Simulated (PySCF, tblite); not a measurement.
# C4H9BrSi2: geometry, infrared bands and NMR shifts

Wanted: the infrared bands and NMR shifts of C4H9BrSi2 (`C#C[Si@@](C)(Br)C[SiH3]`), by calculation.

The runs use tblite 0.8.0 and PySCF 2.14.0, with density-fitted response routines of our own; the level of theory stands in each step. All values are computed, except where a source is named. Atoms are numbered from 0 throughout.

**1. The starting structure**

16 atoms, charge 0, multiplicity 1; geometry from: force field or distance geometry start.

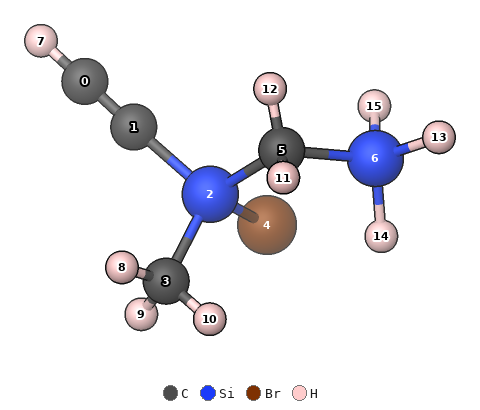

As it starts; carbon dark grey, silicon blue, bromine brown, hydrogen pink, atoms numbered.

**2. Relaxing the molecule with GFN2-xTB**

Job settings and geometry (Å):

```
{"job": {"kind": "relax", "xc": "GFN2-xTB", "basis": "xTB"}, "charge": 0, "multiplicity": 1}
C     -1.227400     3.084000     0.009500
C     -0.925700     1.924300    -0.079200
Si    -0.428400     0.155300    -0.155700
C     -1.986900    -0.870800    -0.152400
Br     0.644100    -0.181600    -2.094600
C      0.728400    -0.262500     1.238100
Si     2.277200    -0.974100     0.468500
H     -1.496000     4.125700     0.072400
H     -2.716100    -0.503000     0.581700
H     -2.430200    -0.833800    -1.161100
H     -1.760200    -1.951700     0.022900
H      0.277900    -0.980000     1.962200
H      1.026000     0.650800     1.809900
H      3.190400    -1.552800     1.464600
H      1.842300    -1.951800    -0.526300
H      2.977000     0.130800    -0.204400
```

Launch:

```
$ OMP_NUM_THREADS=1 python probes_run.py task.json out
```

This one command runs all jobs of the session in turn.

Output:

```text
step      E/eV     max force
  0    -561.45737    1.470
  1    -561.56183    1.188
  2    -561.56493    3.205
  3    -561.63072    0.662
  4    -561.66388    0.638
  5    -561.72153    1.021
  6    -561.74590    0.584
  7    -561.76782    0.296
  8    -561.78257    0.448
  9    -561.79506    0.399
 10    -561.80515    0.389
 11    -561.81451    0.311
 12    -561.82068    0.262
 13    -561.82494    0.213
 14    -561.82931    0.208
 15    -561.83479    0.297
 16    -561.84125    0.315
 17    -561.84644    0.217
 18    -561.84890    0.100
 19    -561.85006    0.079
 20    -561.85096    0.080
 21    -561.85191    0.093
 22    -561.85293    0.091
 23    -561.85386    0.077
 24    -561.85462    0.060
 25    -561.85522    0.063
 26    -561.85568    0.050
 27    -561.85602    0.044
 28    -561.85631    0.049
 29    -561.85655    0.038
 30    -561.85673    0.037
 31    -561.85689    0.031
 32    -561.85708    0.043
 33    -561.85734    0.052
 34    -561.85762    0.047
 35    -561.85784    0.030
 36    -561.85799    0.030
 37    -561.85817    0.040
 38    -561.85847    0.061
 39    -561.85896    0.070
 40    -561.85963    0.070
 41    -561.86024    0.068
 42    -561.86069    0.055
 43    -561.86111    0.054
 44    -561.86151    0.055
 45    -561.86181    0.043
 46    -561.86205    0.042
 47    -561.86229    0.050
 48    -561.86258    0.051
 49    -561.86287    0.042
 50    -561.86309    0.038
 51    -561.86326    0.041
 52    -561.86349    0.040
 53    -561.86383    0.053
 54    -561.86422    0.051
 55    -561.86451    0.048
 56    -561.86466    0.051
 57    -561.86484    0.043
 58    -561.86503    0.032
 59    -561.86528    0.029
 60    -561.86551    0.028
 61    -561.86570    0.035
 62    -561.86585    0.032
 63    -561.86605    0.025
 64    -561.86624    0.030
 65    -561.86644    0.034
 66    -561.86664    0.042
 67    -561.86688    0.043
 68    -561.86717    0.033
 69    -561.86742    0.031
 70    -561.86756    0.026
 71    -561.86764    0.024
 72    -561.86774    0.031
 73    -561.86791    0.032
 74    -561.86828    0.032
 75    -561.86845    0.020
 76    -561.86854    0.018
 77    -561.86860    0.020
 78    -561.86871    0.023
 79    -561.86886    0.026
 80    -561.86900    0.023
 81    -561.86907    0.019
 82    -561.86911    0.014
 83    -561.86913    0.015
 84    -561.86923    0.023
 85    -561.86934    0.029
 86    -561.86951    0.027
 87    -561.86964    0.022
 88    -561.86972    0.022
 89    -561.86979    0.024
 90    -561.86989    0.025
 91    -561.87001    0.024
 92    -561.87013    0.029
 93    -561.87025    0.032
 94    -561.87039    0.031
 95    -561.87064    0.049
 96    -561.87100    0.061
 97    -561.87136    0.050
 98    -561.87158    0.025
 99    -561.87169    0.038
100    -561.87178    0.040
101    -561.87194    0.031
102    -561.87223    0.034
103    -561.87232    0.022
104    -561.87237    0.020
105    -561.87242    0.038
106    -561.87251    0.031
107    -561.87266    0.026
108    -561.87299    0.038
109    -561.87338    0.044
110    -561.87399    0.046
111    -561.87433    0.090
112    -561.87508    0.058
113    -561.87553    0.042
114    -561.87606    0.049
115    -561.87703    0.079
116    -561.87910    0.117
117    -561.88238    0.174
118    -561.88532    0.231
119    -561.88627    0.239
120    -561.89018    0.289
121    -561.89087    0.105
122    -561.89242    0.068
123    -561.89296    0.079
124    -561.89355    0.099
125    -561.89413    0.202
126    -561.89449    0.065
127    -561.89473    0.047
128    -561.89512    0.083
129    -561.89531    0.060
130    -561.89553    0.034
131    -561.89569    0.021
132    -561.89580    0.025
133    -561.89588    0.027
134    -561.89597    0.025
135    -561.89611    0.034
136    -561.89639    0.042
137    -561.89674    0.041
138    -561.89708    0.036
139    -561.89745    0.042
140    -561.89786    0.047
141    -561.89831    0.047
142    -561.89881    0.055
143    -561.89940    0.060
144    -561.90010    0.078
145    -561.90085    0.091
146    -561.90154    0.113
147    -561.90213    0.115
148    -561.90311    0.066
149    -561.90379    0.075
150    -561.90492    0.072
151    -561.90551    0.077
152    -561.90626    0.101
153    -561.90714    0.126
154    -561.90773    0.115
155    -561.90915    0.042
156    -561.90992    0.069
157    -561.91054    0.064
158    -561.91108    0.096
159    -561.91194    0.104
160    -561.91279    0.058
161    -561.91320    0.051
162    -561.91361    0.040
163    -561.91398    0.070
164    -561.91428    0.041
165    -561.91441    0.034
166    -561.91455    0.025
167    -561.91470    0.037
168    -561.91492    0.044
169    -561.91519    0.038
170    -561.91545    0.035
171    -561.91565    0.034
172    -561.91578    0.033
173    -561.91588    0.031
174    -561.91595    0.029
175    -561.91602    0.039
176    -561.91609    0.023
177    -561.91618    0.019
178    -561.91626    0.024
179    -561.91635    0.028
180    -561.91643    0.021
181    -561.91650    0.017
182    -561.91656    0.028
183    -561.91661    0.026
184    -561.91667    0.031
185    -561.91673    0.017
186    -561.91679    0.019
187    -561.91683    0.019
188    -561.91687    0.029
189    -561.91691    0.023
190    -561.91697    0.015
191    -561.91700    0.016
192    -561.91703    0.011
193    -561.91705    0.008
```

Along the way: (not every step is listed)

```csv
step,energy from step 0 (eV),largest force (eV/Å)
0,0.0000,1.4697
1,-0.1045,1.1877
2,-0.1076,3.2051
3,-0.1734,0.6620
4,-0.2065,0.6375
5,-0.2642,1.0215
6,-0.2885,0.5837
7,-0.3105,0.2964
8,-0.3252,0.4482
26,-0.3983,0.0501
44,-0.4041,0.0553
62,-0.4085,0.0321
80,-0.4116,0.0230
98,-0.4142,0.0250
116,-0.4217,0.1166
134,-0.4386,0.0255
152,-0.4489,0.1011
170,-0.4581,0.0350
188,-0.4595,0.0295
189,-0.4595,0.0226
190,-0.4596,0.0150
191,-0.4596,0.0156
192,-0.4597,0.0114
193,-0.4597,0.0079
```

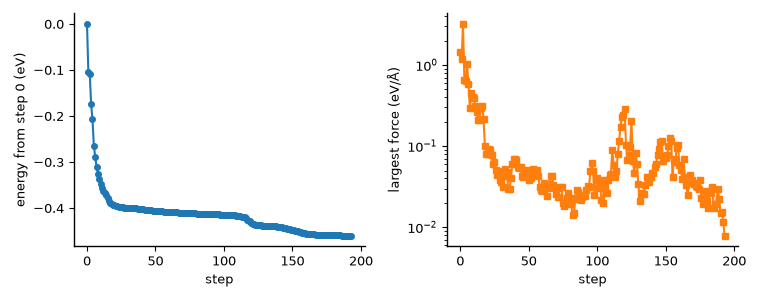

Energy and force, step by step.

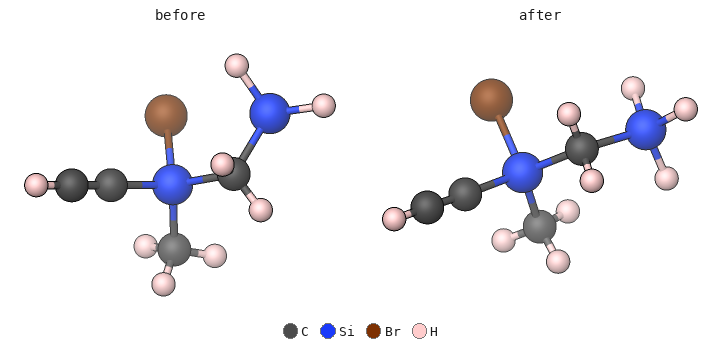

The geometry before (left) and after (right).

Close pairs (by a distance rule), those that changed most:

```csv
bond,before (Å),after (Å),change (Å)
C5–Si6,1.870,1.908,+0.038
Si2–C5,1.859,1.895,+0.036
C3–H10,1.118,1.087,-0.032
C5–H12,1.118,1.091,-0.027
Si2–C3,1.866,1.892,+0.026
C0–H7,1.078,1.052,-0.025
C5–H11,1.114,1.090,-0.024
C3–H9,1.102,1.087,-0.016
```

The end geometry stands in the next job.

**3. Infrared spectrum with GFN2-xTB**

Job settings and geometry (Å):

```
{"job": {"kind": "ir", "xc": "GFN2-xTB", "basis": "xTB"}, "charge": 0, "multiplicity": 1}
C     -1.807236     3.092595     0.338283
C     -1.241834     2.056003     0.113404
Si    -0.347175     0.480163    -0.270490
C     -1.571437    -0.952483    -0.443182
Br     0.582507     0.810666    -2.298983
C      1.061115     0.176125     0.960439
Si     1.997480    -1.473569     0.758100
H     -2.307355     3.996973     0.536345
H     -1.996462    -1.220445     0.519105
H     -2.390596    -0.689337    -1.106986
H     -1.084038    -1.834020    -0.850848
H      0.655632     0.230484     1.970890
H      1.775689     0.996126     0.877990
H      3.095101    -1.501566     1.725005
H      1.061480    -2.568940     1.032846
H      2.509531    -1.589829    -0.605846
```

Output:

```text
mode    cm-1     km/mol
  1      35.6      0.65
  2      69.6      0.04
  3      80.6      2.25
  4      97.5      0.48
  5     107.8      1.79
  6     132.8      1.26
  7     147.0      5.15
  8     159.7      1.26
  9     219.4      8.55
 10     262.1     21.62
 11     276.3     36.72
 12     358.6     27.78
 13     496.6     16.15
 14     513.9     14.39
 15     636.8     58.21
 16     676.3      3.00
 17     680.2     11.19
 18     693.1     62.32
 19     700.9    106.75
 20     764.2     50.71
 21     782.2    137.08
 22     786.6    198.22
 23     794.3    529.49
 24     814.3    122.24
 25     829.6    185.02
 26     852.2    157.59
 27    1021.7      4.16
 28    1139.3    111.63
 29    1378.2     20.44
 30    1453.0      1.48
 31    1475.7      0.52
 32    1479.2      0.74
 33    2206.7     48.28
 34    2239.1    288.73
 35    2271.9    373.27
 36    2288.3    253.26
 37    2970.1     44.17
 38    2982.2      8.82
 39    3033.3     27.39
 40    3037.0     25.35
 41    3045.5     12.61
 42    3356.9      0.14
```

Which atoms move in the most intense modes:

```csv
cm⁻¹,km/mol,atoms
782,137.1,"H13 47 %, H14 24 %, H15 21 %"
787,198.2,"H15 47 %, H14 30 %"
794,529.5,"H14 34 %, H13 31 %, H15 19 %, Si6 12 %"
830,185.0,"H10 42 %, H8 22 %, C3 16 %"
852,157.6,"Si2 23 %, H9 22 %, C5 21 %"
2239,288.7,H14 97 %
2272,373.3,H13 97 %
2288,253.3,H15 97 %
```

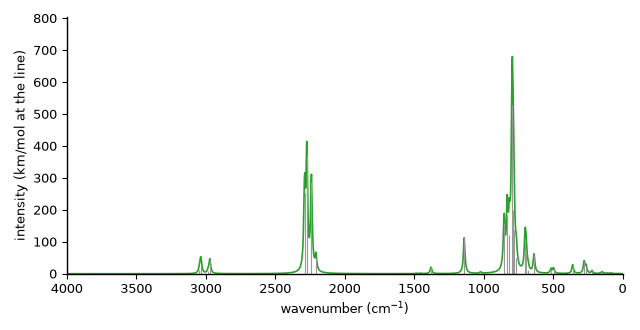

The infrared spectrum from these modes, unscaled. Lines are broadened to a width of 14 cm⁻¹ (Lorentzian).

**4. NMR shieldings: PBE0/pcSseg-1**

The job, as its differences from that of step 3:

```diff
@@ -1,2 +1,2 @@
-{"job": {"kind": "ir", "xc": "GFN2-xTB", "basis": "xTB"}, "charge": 0, "multiplicity": 1}
+{"job": {"kind": "nmr", "xc": "PBE0", "basis": "pcSseg-1"}, "charge": 0, "multiplicity": 1}
 C     -1.807236     3.092595     0.338283
```

Method: GIAO PBE0/pcSseg-1 NMR shielding, non-relativistic, gas phase.

Output:

```text
coarse grid: 63128 points
cycle   1  E = -3309.8662208233  dE = -7.809e-01  |g| = 8.449e-01  |ddm| = 3.825e+00
cycle   2  E = -3309.8673635699  dE = -1.143e-03  |g| = 6.059e-01  |ddm| = 1.006e+00
cycle   3  E = -3309.9355801207  dE = -6.822e-02  |g| = 1.666e-01  |ddm| = 5.925e-01
cycle   4  E = -3309.9405348750  dE = -4.955e-03  |g| = 9.149e-02  |ddm| = 1.790e-01
cycle   5  E = -3309.9426165536  dE = -2.082e-03  |g| = 1.831e-02  |ddm| = 7.286e-02
cycle   6  E = -3309.9426941097  dE = -7.756e-05  |g| = 4.547e-03  |ddm| = 1.741e-02
cycle   7  E = -3309.9426995063  dE = -5.397e-06  |g| = 7.553e-04  |ddm| = 5.009e-03
final grid: 130112 points
cycle   8  E = -3309.9426881036  dE = -3.494e-08  |g| = 8.555e-04  |ddm| = 2.637e-03
cycle   9  E = -3309.9426880021  dE =  1.015e-07  |g| = 1.052e-03  |ddm| = 1.887e-03
cycle  10  E = -3309.9426882905  dE = -2.883e-07  |g| = 9.684e-05  |ddm| = 1.045e-03
cycle  11  E = -3309.9426882928  dE = -2.283e-09  |g| = 3.038e-05  |ddm| = 9.446e-05
cycle  12  E = -3309.9426882930  dE = -2.146e-10  |g| = 9.192e-06  |ddm| = 2.846e-05
converged SCF energy = -3309.9426882930

GIAO shielding tensors (ppm)
atom      isotropic    diamagn.    paramagn.     s11        s22        s33       span
  0 C       82.921     260.480    -177.559      4.948      7.317    236.499    231.551
  1 C       95.320     260.092    -164.771     -6.048     -1.411    293.420    299.468
  2 Si     340.762     878.589    -537.827    289.599    356.006    376.680     87.081
  3 C      180.629     255.096     -74.467    170.619    178.393    192.876     22.257
  4 Br    2571.113    3125.932    -554.819   2422.769   2449.906   2840.665    417.895
  5 C      185.441     259.518     -74.077    171.286    185.406    199.632     28.345
  6 Si     427.518     879.365    -451.848    407.955    412.095    462.503     54.548
  7 H       29.518      33.052      -3.534     24.477     24.532     39.545     15.068
  8 H       31.341      30.948       0.393     27.082     28.124     38.817     11.735
  9 H       30.861      29.146       1.715     26.613     28.532     37.439     10.826
 10 H       31.106      31.394      -0.288     27.066     29.529     36.723      9.657
 11 H       31.527      32.068      -0.542     26.011     29.271     39.298     13.286
 12 H       31.239      31.323      -0.084     26.603     29.503     37.612     11.008
 13 H       27.703      28.076      -0.373     23.859     25.056     34.194     10.335
 14 H       27.828      29.170      -1.343     23.763     26.925     32.796      9.033
 15 H       27.582      28.799      -1.217     23.020     28.230     31.497      8.477
```

It took 70 s on 1 thread of Arm Neoverse N1, shared host; peak memory 1 GiB.

The references, computed at this level on geometries of the same kind, shield at (ppm): 1H TMS 31.72, 13C TMS 186.9, 29Si TMS 349.2, 79Br HBr 2622. Their shielding less the atom's gives the shift. The references are single molecules in the gas phase. Atoms listed in one row are averaged.

```csv
atoms,environment,σ (ppm),δ (ppm),δ scaled to CDCl3
C0,terminal alkyne carbon,82.9,104.0,99.6
C1,alkyne carbon,95.3,91.6,87.5
C3,methyl carbon bonded to Si,180.6,6.3,4.2
C5,sp3 CH2 bonded to 2 Si,185.4,1.5,-0.5
"H13, H14, H15",hydrogen on a silicon bonded to C,27.70,4.01,–
H7,hydrogen on a terminal alkyne carbon,29.52,2.20,2.18
"H8, H9, H10",hydrogen on a methyl carbon bonded to Si,31.10,0.61,0.68
H12,hydrogen on an sp3 CH2 bonded to 2 Si,31.24,0.48,0.56
H11,hydrogen on an sp3 CH2 bonded to 2 Si,31.53,0.19,0.28
Si2,"silicon bonded to 3 C, Br",340.8,8.4,–
Si6,"silicon bonded to C, 3 H",427.5,-78.4,–
Br4,bromine bonded to Si,2571,51,–
```

The scaled column applies a straight-line fit of computed shieldings to shifts measured in CDCl3, with any fitted terms for Cl, Br or S neighbours (root-mean-square error 0.16 ppm for H, 1.9 ppm for C).

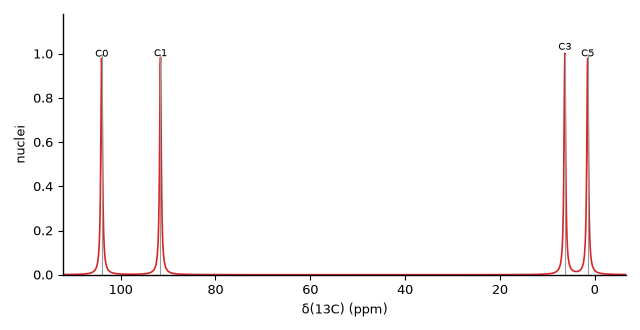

13C lines at the computed shifts, without couplings. Lines are broadened to a width of 0.41 ppm (Lorentzian).

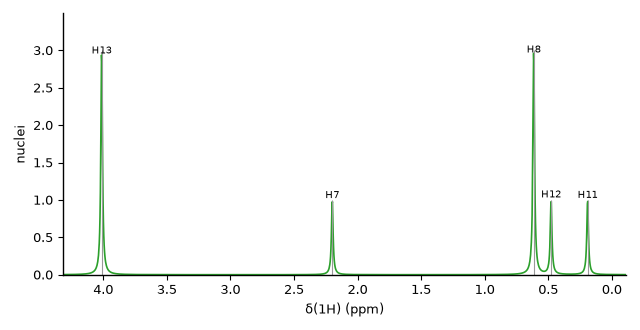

1H lines at the computed shifts, without couplings. Lines are broadened to a width of 0.02 ppm (Lorentzian).

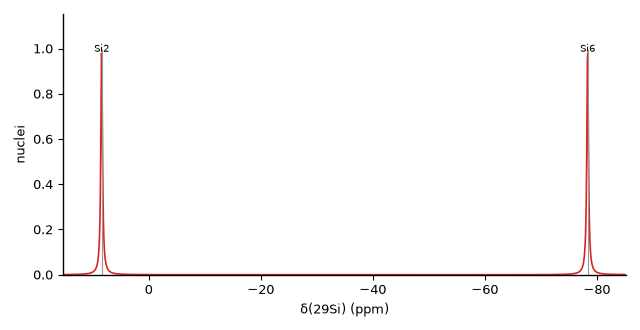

29Si lines at the computed shifts, without couplings. Lines are broadened to a width of 0.35 ppm (Lorentzian).

Charges from the same density, by scheme (e):

```csv
atoms,Mulliken,IAO,Hirshfeld,ESP fit
C0,-0.20,-0.18,-0.08,-0.29
C1,-0.17,-0.33,-0.16,-0.22
Si2,1.08,1.03,0.40,0.56
C3,-0.62,-0.72,-0.21,-0.57
Br4,-0.39,-0.28,-0.12,-0.19
C5,-0.85,-0.83,-0.25,-0.56
Si6,0.48,0.61,0.31,0.44
```

Hirshfeld charges:

C0 -0.08; C1 -0.16; Si2 0.40; C3 -0.21; Br4 -0.12; C5 -0.25; Si6 0.31; H7 0.10; H8 0.05; H9 0.05; H10 0.05; H11 0.05; H12 0.05; H13 -0.07; H14 -0.08; H15 -0.08

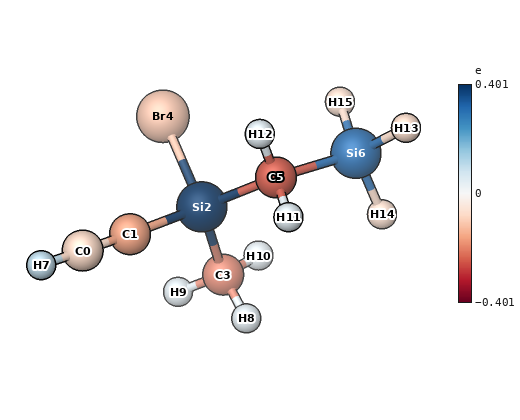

Hirshfeld charges, as colours on the atoms.

Mayer bond orders: C0–C1 2.55, C1–Si2 0.90, Si2–C3 0.99, Si2–Br4 0.89, Si2–C5 0.93, C5–Si6 0.90.

**5. Summary of results**

```
                                                              quantity                             value
                             strongest single infrared mode (GFN2-xTB)              794 cm⁻¹, 529 km/mol
                                          zero-point energy (GFN2-xTB)                     67.7 kcal/mol
                                13C shifts against TMS (PBE0/pcSseg-1)         104.0, 91.6, 6.3, 1.5 ppm
1H shifts against TMS (PBE0/pcSseg-1, means over atoms taken as alike)  4.01, 2.20, 0.61, 0.48, 0.19 ppm
                               29Si shifts against TMS (PBE0/pcSseg-1)                    8.4, -78.4 ppm
                               79Br shifts against HBr (PBE0/pcSseg-1)                            51 ppm
```

**Reading.** Relaxing lowered the energy by 0.460 eV in 193 steps; the close pair that moved most is C5–Si6, from 1.870 to 1.908 Å. No mode is imaginary among the 42: a minimum at this level. The strongest single mode, at 794 cm⁻¹, is carried by H14, H13, H15, Si6. GFN2-xTB is a fitted tight-binding method: band positions and strengths are rough. Its intensities can rank the bands wrongly. At PBE0/pcSseg-1: The largest span, 418 ppm, is at Br4, where the paramagnetic term is -555 ppm. Spin-orbit coupling is left out, which matters for shieldings and couplings at and beside the heavy atoms.
